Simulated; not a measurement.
# Geometry relaxation of Zn3PBr3 (part 1 of 3)

Zn3PBr3 (Cm, 7 atoms in the cell), computed with DFT, PBEsol, plane waves, PAW, no spin polarisation.

The structure was built on a prototype by a generator; it need not be a known phase. Figures and captions count atoms from 1; the log counts them from 0 in places.

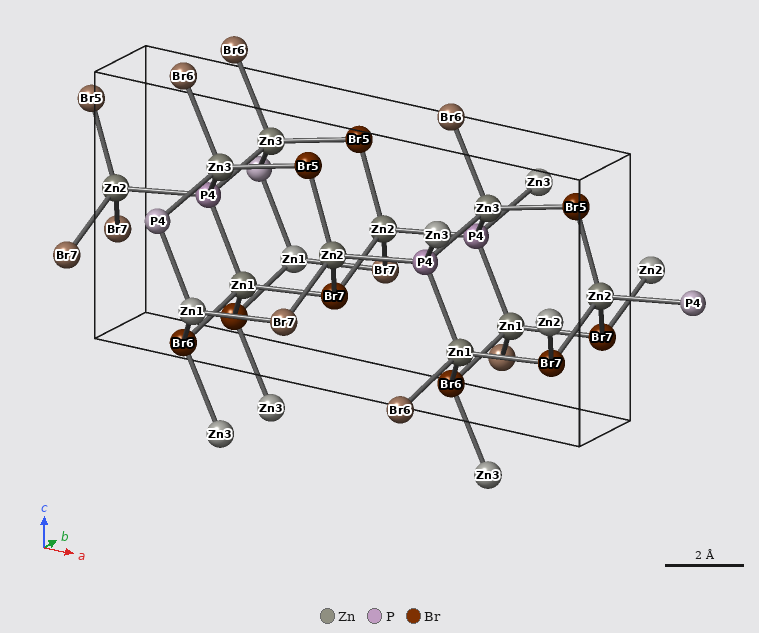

**Figure 1.** The structure as given in the input (ball-and-stick view of the cell 2 times as large as that of the calculation, set on its symmetry axes, seen slightly off an axis; neighbours outside the cell are drawn fainter; atoms are numbered from 1 in the order of the input). Near neighbours in the crystal (not all of them lie inside the picture): Zn has 3 Br at 2.40 to 2.54 Å and 1 P at 2.49 to 2.53 Å; Zn has 2 Br at 2.41 to 2.54 Å and 2 P at 2.50 Å; P has 4 Zn at 2.49 to 2.53 Å; Br has 2 Zn at 2.40 to 2.41 Å; Br has 3 Zn at 2.49 to 2.54 Å.

Input
```yaml
crystal:
  lattice:
    - [6.68282858, -1.98904694, 0.0]
    - [6.68282858, 1.98904694, 0.0]
    - [-1.06520386, 0.0, 6.89307419]
  atoms:
    - { symbol: Zn, position: [0.2462815, 0.2462815, 0.746516] }
    - { symbol: Zn, position: [0.509405, 0.509405, 0.488381] }
    - { symbol: Zn, position: [0.7412275, 0.7412275, 0.253186] }
    - { symbol: P, position: [0.318218, 0.318218, 0.43747] }
    - { symbol: Br, position: [0.559721, 0.559721, 0.172654] }
    - { symbol: Br, position: [0.817327, 0.817327, 0.941378] }
    - { symbol: Br, position: [0.057816, 0.057816, 0.710415] }
kpoints:
  mp_grid: { grid: [6, 6, 4] }
hamiltonian:
  xc: pbesol
scf:
  occupations: { method: fermi_dirac, width: 0.03 }
relax:
  f_tol: 0.01
  cell: {}
  max_steps: 120
output:
  write_density: true
  write_potential: true
  elf: true
  volumetric_format: npy
```

Launched with:
```bash
dft run input.yaml --threads 4 --pin off --max-ram 4608MiB --backend cpu --events-out ev --progress --plain --runs-dir out
```

What the program printed
```
Engine: dft, aarch64-unknown-linux-gnu
Pseudopotentials: kind: paw
Pseudopotential: Zn, paw, valence charge 12, recommended cutoff 420 eV (normal), Zn.paw
Pseudopotential: P, paw, valence charge 5, recommended cutoff 420 eV (normal), P.paw
Pseudopotential: Br, paw, valence charge 7, recommended cutoff 420 eV (normal), Br.paw
Functional definition: PBEsol
  exchange = pbesol_x
  correlation = pbesol_c
Crystal: 7 atoms, lattice volume = 183.252 Å³
Basis set: ecut = 420 eV, 3593 PW (Γ), exchange–correlation on 96×96×96 points (8 copies of the dense FFT grid, shifted against one another)
Bands: 38, of which v1, the nominal top of the filled ones, is band 31 counted from 1 (30 counted from 0)
Symmetry: 2 space group operations
Space group: Cm (ITA 8), of the structure as read, at distance tolerance 5.7e-5 Å
k-points: 47 of 144 (time reversal used)
Non-local potential: Zn, projectors of the file, l = 0: 2, l = 1: 2, l = 2: 3, l = 3: 1
Non-local potential: P, projectors of the file, l = 0: 2, l = 1: 2, l = 2: 2
Non-local potential: Br, projectors of the file, l = 0: 2, l = 1: 2, l = 2: 2
PAW form: soft (Blöchl's): semilocal exchange-correlation on the pseudo side does not see the compensation charge
PAW frozen core: Zn, regenerated for the run's functional, and the local potential with it (the file was generated under x = pbe(κ = 0.804, μ = 0.2195149727645171), c = pbe(β = 0.06672455060314922))
PAW frozen core: P, regenerated for the run's functional, and the local potential with it (the file was generated under x = pbe(κ = 0.804, μ = 0.2195149727645171), c = pbe(β = 0.06672455060314922))
PAW frozen core: Br, regenerated for the run's functional, and the local potential with it (the file was generated under x = pbe(κ = 0.804, μ = 0.2195149727645171), c = pbe(β = 0.06672455060314922))
PAW one-centre angular grid: Zn, 590 points (default); XC on 64 Gauss nodes
PAW one-centre angular grid: P, 110 points (default); XC on 64 Gauss nodes
PAW one-centre angular grid: Br, 110 points (default); XC on 64 Gauss nodes
Initial density: superposition of atomic densities (neutral atoms: chi_scale 0, normalization atom), corrected by the library's trained network
Initial wavefunctions: pseudopotential atomic-orbital guess
Functional: x = pbesol(κ = 0.804, μ = 0.12345679012345678), c = pbesol(β = 0.046)
SCF iter   1: F=—  HF=-18795.457246 eV  |F-HF|=—  |Δ(HF+E_count)|=         —  Δρ=3.79e-3  dr2=3.59e-2  ethr=1.77e-3  ⟨swp⟩=10.7  Hψ=9981  notcnv=0  defer=7
preconditioner: auto → Resta (q_TF=auto, 2.277 Å⁻¹)  ε∞=5.4  [insulator: Δε(μ)=0.323 eV  Ē_g=10.247 eV  σ=0.030 eV  W_gap=0.81  n_scr=40 (ndim 8)  ℏωp=21.6 eV  f_vac=0.042  D(μ)=0.42/eV (n_scr^D=0)  ε∞_Penn≈5.4]
SCF iter   2: F=—  HF=-18795.452569 eV  |F-HF|=—  |Δ(HF+E_count)|=   4.68e-3  Δρ=1.80e-3  dr2=1.16e-2  ethr=5.80e-5  ⟨swp⟩=2.4  Hψ=3815  notcnv=0  defer=94
SCF iter   3: F=—  HF=-18795.451019 eV  |F-HF|=—  |Δ(HF+E_count)|=   1.55e-3  Δρ=1.59e-3  dr2=3.58e-3  ethr=1.88e-5  ⟨swp⟩=2.0  Hψ=3243  notcnv=0  defer=94
SCF iter   4: F=—  HF=-18795.449417 eV  |F-HF|=—  |Δ(HF+E_count)|=   1.60e-3  Δρ=3.45e-4  dr2=3.57e-4  ethr=5.77e-6  ⟨swp⟩=2.0  Hψ=3169  notcnv=0  defer=94
SCF iter   5: F=—  HF=-18795.449475 eV  |F-HF|=—  |Δ(HF+E_count)|=   5.80e-5  Δρ=1.50e-4  dr2=7.86e-5  ethr=5.75e-7  ⟨swp⟩=2.0  Hψ=3111  notcnv=0  defer=94
SCF iter   6: F=—  HF=-18795.449543 eV  |F-HF|=—  |Δ(HF+E_count)|=   6.83e-5  Δρ=6.41e-5  dr2=9.51e-6  ethr=1.27e-7  ⟨swp⟩=2.0  Hψ=3014  notcnv=0  defer=94
SCF iter   7: F=—  HF=-18795.449549 eV  |F-HF|=—  |Δ(HF+E_count)|=   6.43e-6  Δρ=6.81e-5  dr2=5.92e-6  ethr=1.53e-8  ⟨swp⟩=2.0  Hψ=3010  notcnv=0  defer=94
SCF iter   8: F=—  HF=-18795.449547 eV  |F-HF|=—  |Δ(HF+E_count)|=   2.83e-6  Δρ=1.38e-5  dr2=4.14e-7  ethr=9.54e-9  ⟨swp⟩=2.0  Hψ=2995  notcnv=0  defer=94
SCF iter   9: F=-18795.449547 eV  HF=-18795.449547 eV  |F-HF|=4.29e-8  |Δ(HF+E_count)|=   2.22e-7  Δρ=4.17e-6  dr2=5.11e-8  ethr=1.61e-10  ⟨swp⟩=10.8  Hψ=15049  notcnv=0
SCF 1 converged in 9 iterations: F = -18795.449547 eV  dr2 = 5.11e-8
  greatest PAW one-centre occupation: 0.986 electrons in one spin orbital (limit 2), on the Zn atom at site 1 (counted from 0), in its partial waves of l = 2
relax step   1: F+E_penalty+E_count = -18795.44954681 eV  Δ(F+E_penalty+E_count) = +0.000e0 eV  max|allowed force component| = 1.730e0 eV/Å  Δτ_max = 0.0000 Å  P = -2.935 GPa  Ω = 183.252 Å³  (9 SCF iters, dr2 threshold 1.00e-7 eV, accepted)
Crystal: 7 atoms, lattice volume = 178.984 Å³
Basis set: ecut = 420 eV, 3511 PW (Γ), exchange–correlation on 96×96×96 points (8 copies of the dense FFT grid, shifted against one another)
Initial density: handed on by an earlier stage of this run
Initial wavefunctions: those handed on with the density
iter 1 solved again at ethr=5.77e-4 eV; its pass at ethr=3.10e-3 eV (dr2=3.58e-1 eV) is discarded
SCF iter   1: F=—  HF=-18796.441710 eV  |F-HF|=—  |Δ(HF+E_count)|=         —  Δρ=1.66e-2  dr2=3.60e-1  ethr=5.77e-4  ⟨swp⟩=1.4  Hψ=11105  notcnv=0
preconditioner: auto → Resta (q_TF=auto, 2.286 Å⁻¹)  ε∞=5.3  [insulator: Δε(μ)=1.070 eV  Ē_g=10.501 eV  σ=0.030 eV  W_gap=1.00  n_scr=40 (ndim 8)  ℏωp=21.9 eV  f_vac=0.040  D(μ)=0.00/eV (n_scr^D=0)  ε∞_Penn≈5.3]
SCF iter   2: F=—  HF=-18796.333768 eV  |F-HF|=—  |Δ(HF+E_count)|=   1.08e-1  Δρ=7.42e-3  dr2=6.20e-2  ethr=5.77e-4  ⟨swp⟩=3.8  Hψ=3564  notcnv=0
SCF iter   3: F=—  HF=-18796.317214 eV  |F-HF|=—  |Δ(HF+E_count)|=   1.66e-2  Δρ=1.87e-3  dr2=4.36e-3  ethr=1.00e-4  ⟨swp⟩=3.1  Hψ=3722  notcnv=0  defer=12
SCF iter   4: F=—  HF=-18796.315920 eV  |F-HF|=—  |Δ(HF+E_count)|=   1.29e-3  Δρ=8.99e-4  dr2=1.77e-3  ethr=7.03e-6  ⟨swp⟩=2.0  Hψ=3659  notcnv=0  defer=103
SCF iter   5: F=—  HF=-18796.315803 eV  |F-HF|=—  |Δ(HF+E_count)|=   1.18e-4  Δρ=3.13e-4  dr2=3.89e-4  ethr=2.85e-6  ⟨swp⟩=2.0  Hψ=2897  notcnv=0  defer=103
SCF iter   6: F=—  HF=-18796.315858 eV  |F-HF|=—  |Δ(HF+E_count)|=   5.54e-5  Δρ=9.67e-5  dr2=4.10e-5  ethr=6.28e-7  ⟨swp⟩=3.0  Hψ=3136  notcnv=0  defer=103
SCF iter   7: F=—  HF=-18796.315867 eV  |F-HF|=—  |Δ(HF+E_count)|=   8.73e-6  Δρ=7.58e-5  dr2=7.84e-6  ethr=6.61e-8  ⟨swp⟩=2.0  Hψ=2995  notcnv=0  defer=103
SCF iter   8: F=—  HF=-18796.315864 eV  |F-HF|=—  |Δ(HF+E_count)|=   2.48e-6  Δρ=2.53e-5  dr2=1.10e-6  ethr=1.26e-8  ⟨swp⟩=2.0  Hψ=2995  notcnv=0  defer=103
SCF iter   9: F=-18796.315864 eV  HF=-18796.315864 eV  |F-HF|=1.25e-7  |Δ(HF+E_count)|=   4.23e-8  Δρ=6.47e-6  dr2=1.25e-7  ethr=1.13e-9  ⟨swp⟩=11.0  Hψ=15386  notcnv=0
SCF 2 converged in 9 iterations: F = -18796.315864 eV  dr2 = 1.25e-7
  Residual-converged pass: ⟨swp⟩=1.0  Hψ=1976  notcnv=0  max |occ|·‖R‖ = 7.1e-9 eV (tolerance 1.0e-8 eV)  dr2=1.25e-7  dr2_onsite=2.10e-8  max |Δocc| = 3.1e-18
relax step   2: F+E_penalty+E_count = -18796.31586442 eV  Δ(F+E_penalty+E_count) = -8.663e-1 eV  max|allowed force component| = 7.315e-1 eV/Å  Δτ_max = 0.1970 Å  P = -1.221 GPa  Ω = 178.984 Å³  energy of the carried Pulay correction = +1.125e-3 eV  (9 SCF iters, dr2 threshold 7.00e-7 eV, accepted)
Crystal: 7 atoms, lattice volume = 177.524 Å³
Basis set: ecut = 420 eV, 3481 PW (Γ), exchange–correlation on 96×96×96 points (8 copies of the dense FFT grid, shifted against one another)
iter 1 solved again at ethr=3.75e-4 eV; its pass at ethr=3.10e-3 eV (dr2=2.32e-1 eV) is discarded
SCF iter   1: F=—  HF=-18796.493001 eV  |F-HF|=—  |Δ(HF+E_count)|=         —  Δρ=1.21e-2  dr2=2.36e-1  ethr=3.75e-4  ⟨swp⟩=1.7  Hψ=9735  notcnv=0
preconditioner: auto → Resta (q_TF=auto, 2.290 Å⁻¹)  ε∞=5.3  [insulator: Δε(μ)=1.612 eV  Ē_g=10.563 eV  σ=0.030 eV  W_gap=1.00  n_scr=40 (ndim 8)  ℏωp=21.9 eV  f_vac=0.059  D(μ)=0.00/eV (n_scr^D=0)  ε∞_Penn≈5.3]
SCF iter   2: F=—  HF=-18796.426740 eV  |F-HF|=—  |Δ(HF+E_count)|=   6.63e-2  Δρ=5.61e-3  dr2=4.07e-2  ethr=3.75e-4  ⟨swp⟩=3.5  Hψ=3331  notcnv=0
SCF iter   3: F=—  HF=-18796.415793 eV  |F-HF|=—  |Δ(HF+E_count)|=   1.09e-2  Δρ=1.84e-3  dr2=5.24e-3  ethr=6.56e-5  ⟨swp⟩=2.9  Hψ=3856  notcnv=0  defer=97
SCF iter   4: F=—  HF=-18796.414153 eV  |F-HF|=—  |Δ(HF+E_count)|=   1.64e-3  Δρ=6.94e-4  dr2=1.33e-3  ethr=8.45e-6  ⟨swp⟩=2.0  Hψ=3223  notcnv=0  defer=99
SCF iter   5: F=—  HF=-18796.414015 eV  |F-HF|=—  |Δ(HF+E_count)|=   1.38e-4  Δρ=1.91e-4  dr2=2.05e-4  ethr=2.14e-6  ⟨swp⟩=2.0  Hψ=2926  notcnv=0  defer=99
SCF iter   6: F=—  HF=-18796.414121 eV  |F-HF|=—  |Δ(HF+E_count)|=   1.06e-4  Δρ=1.30e-4  dr2=2.97e-5  ethr=3.31e-7  ⟨swp⟩=2.0  Hψ=2956  notcnv=0  defer=99
SCF iter   7: F=—  HF=-18796.414122 eV  |F-HF|=—  |Δ(HF+E_count)|=   1.39e-6  Δρ=9.61e-5  dr2=1.22e-5  ethr=4.79e-8  ⟨swp⟩=2.0  Hψ=3001  notcnv=0  defer=99
SCF iter   8: F=—  HF=-18796.414119 eV  |F-HF|=—  |Δ(HF+E_count)|=   3.42e-6  Δρ=2.14e-5  dr2=1.08e-6  ethr=1.97e-8  ⟨swp⟩=2.0  Hψ=2959  notcnv=0  defer=99
SCF iter   9: F=-18796.414120 eV  HF=-18796.414120 eV  |F-HF|=3.64e-8  |Δ(HF+E_count)|=   9.11e-7  Δρ=6.02e-6  dr2=8.97e-8  ethr=1.13e-9  ⟨swp⟩=11.0  Hψ=15932  notcnv=0
SCF 3 converged in 9 iterations: F = -18796.414120 eV  dr2 = 8.97e-8
relax step   3: F+E_penalty+E_count = -18796.41411962 eV  Δ(F+E_penalty+E_count) = -9.826e-2 eV  max|allowed force component| = 6.878e-1 eV/Å  Δτ_max = 0.1397 Å  P = +0.803 GPa  Ω = 177.524 Å³  energy of the carried Pulay correction = +1.516e-3 eV  (9 SCF iters, dr2 threshold 7.00e-7 eV, accepted)
Crystal: 7 atoms, lattice volume = 179.781 Å³
Basis set: ecut = 420 eV, 3527 PW (Γ), exchange–correlation on 96×96×96 points (8 copies of the dense FFT grid, shifted against one another)
iter 1 solved again at ethr=4.15e-5 eV; its pass at ethr=3.10e-3 eV (dr2=2.57e-2 eV) is discarded
SCF iter   1: F=—  HF=-18796.457625 eV  |F-HF|=—  |Δ(HF+E_count)|=         —  Δρ=4.13e-3  dr2=2.44e-2  ethr=4.15e-5  ⟨swp⟩=2.1  Hψ=9529  notcnv=0
preconditioner: auto → Resta (q_TF=auto, 2.285 Å⁻¹)  ε∞=5.3  [insulator: Δε(μ)=1.365 eV  Ē_g=10.566 eV  σ=0.030 eV  W_gap=1.00  n_scr=40 (ndim 8)  ℏωp=21.8 eV  f_vac=0.063  D(μ)=0.00/eV (n_scr^D=0)  ε∞_Penn≈5.3]
SCF iter   2: F=—  HF=-18796.450095 eV  |F-HF|=—  |Δ(HF+E_count)|=   7.53e-3  Δρ=1.79e-3  dr2=3.54e-3  ethr=3.93e-5  ⟨swp⟩=2.2  Hψ=3293  notcnv=0
SCF iter   3: F=—  HF=-18796.449171 eV  |F-HF|=—  |Δ(HF+E_count)|=   9.25e-4  Δρ=7.87e-4  dr2=6.34e-4  ethr=5.71e-6  ⟨swp⟩=2.0  Hψ=3423  notcnv=0
SCF iter   4: F=—  HF=-18796.448924 eV  |F-HF|=—  |Δ(HF+E_count)|=   2.46e-4  Δρ=1.81e-4  dr2=4.65e-5  ethr=1.02e-6  ⟨swp⟩=2.0  Hψ=3082  notcnv=0
SCF iter   5: F=—  HF=-18796.448962 eV  |F-HF|=—  |Δ(HF+E_count)|=   3.81e-5  Δρ=3.98e-5  dr2=5.53e-6  ethr=7.51e-8  ⟨swp⟩=2.0  Hψ=3095  notcnv=0
SCF iter   6: F=—  HF=-18796.448964 eV  |F-HF|=—  |Δ(HF+E_count)|=   2.03e-6  Δρ=2.30e-5  dr2=9.47e-7  ethr=1.13e-9  ⟨swp⟩=11.9  Hψ=18395  notcnv=0
SCF iter   7: F=—  HF=-18796.448965 eV  |F-HF|=—  |Δ(HF+E_count)|=   4.53e-7  Δρ=2.47e-5  dr2=7.07e-7  ethr=1.13e-9  ⟨swp⟩=11.9  Hψ=18160  notcnv=0
SCF iter   8: F=-18796.448965 eV  HF=-18796.448965 eV  |F-HF|=2.90e-9  |Δ(HF+E_count)|=   3.01e-7  Δρ=5.20e-6  dr2=4.91e-8  ethr=1.13e-9  ⟨swp⟩=11.0  Hψ=15401  notcnv=0
SCF 4 converged in 8 iterations: F = -18796.448965 eV  dr2 = 4.91e-8
relax step   4: F+E_penalty+E_count = -18796.44896459 eV  Δ(F+E_penalty+E_count) = -3.484e-2 eV  max|allowed force component| = 9.544e-2 eV/Å  Δτ_max = 0.0598 Å  P = +0.014 GPa  Ω = 179.781 Å³  energy of the carried Pulay correction = +9.126e-4 eV  (8 SCF iters, dr2 threshold 7.00e-7 eV, accepted)
Crystal: 7 atoms, lattice volume = 179.789 Å³
iter 1 solved again at ethr=1.70e-6 eV; its pass at ethr=3.10e-3 eV (dr2=1.05e-3 eV) is discarded
```

Cost: the PBEsol relaxation behind this (7 atoms in its input) took 1.7 min of wall time on 4 threads of Arm Neoverse V1, with a peak memory of 0.65 GiB. The host was shared, so the time is rough. The program was a development build.
